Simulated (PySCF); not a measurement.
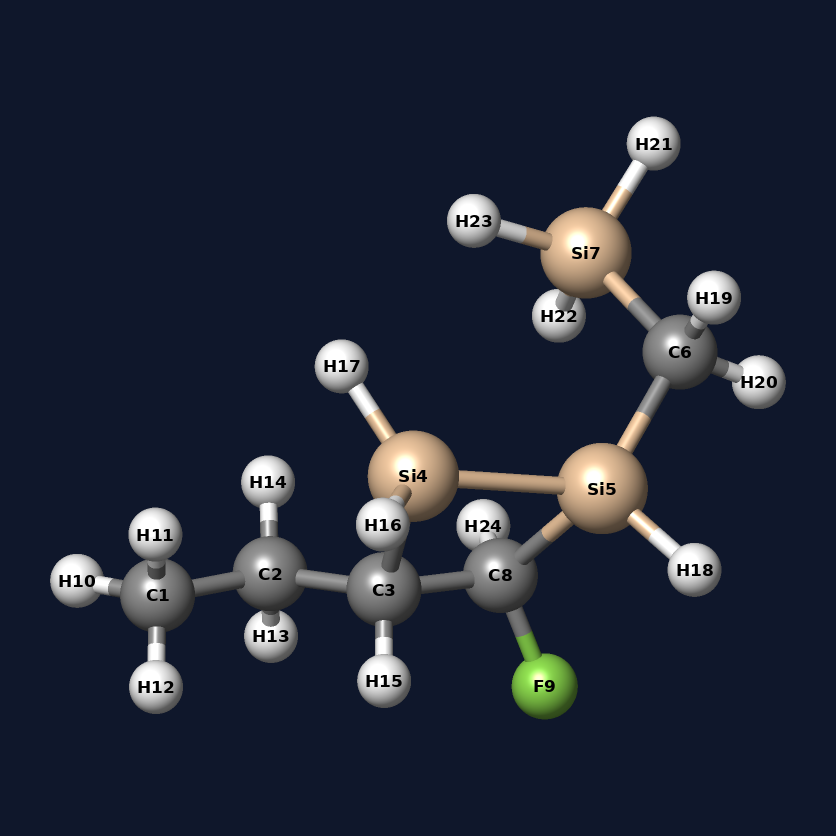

Every bond is drawn as one stick. The geometry was computed by an optimisation with GFN2-xTB. No frequency run is at hand to confirm it as a minimum. Computed with PBE0/pcSseg-1 (PySCF 2.14.0).

List the Mayer bond orders of C1–C2, C2–C3, C3–Si4, C3–C8, Si4–Si5, Si5–C6, Si5–C8, C6–Si7, C8–F9 (bonds between heavy atoms, one of each equivalent set).

| bond | Mayer order | length (Å) |
| --- | --- | --- |
| C1–C2 | 1.06 | 1.523 |
| C2–C3 | 1.01 | 1.523 |
| C3–Si4 | 0.87 | 1.932 |
| C3–C8 | 0.98 | 1.542 |
| Si4–Si5 | 0.93 | 2.329 |
| Si5–C6 | 0.90 | 1.906 |
| Si5–C8 | 0.86 | 1.946 |
| C6–Si7 | 0.92 | 1.902 |
| C8–F9 | 0.83 | 1.391 |

The geometry is semi-empirical. Around Si such bond lengths and angles can be off by a tenth of an ångström or more and by several degrees, and values that hang on the shape move with them.

Cost: the PBE0/pcSseg-1 NMR shielding run behind this (24 atoms in its input) took 2.4 min on one thread of Arm Neoverse N1, with a peak memory of 1.1 GiB. The host was shared with other jobs.
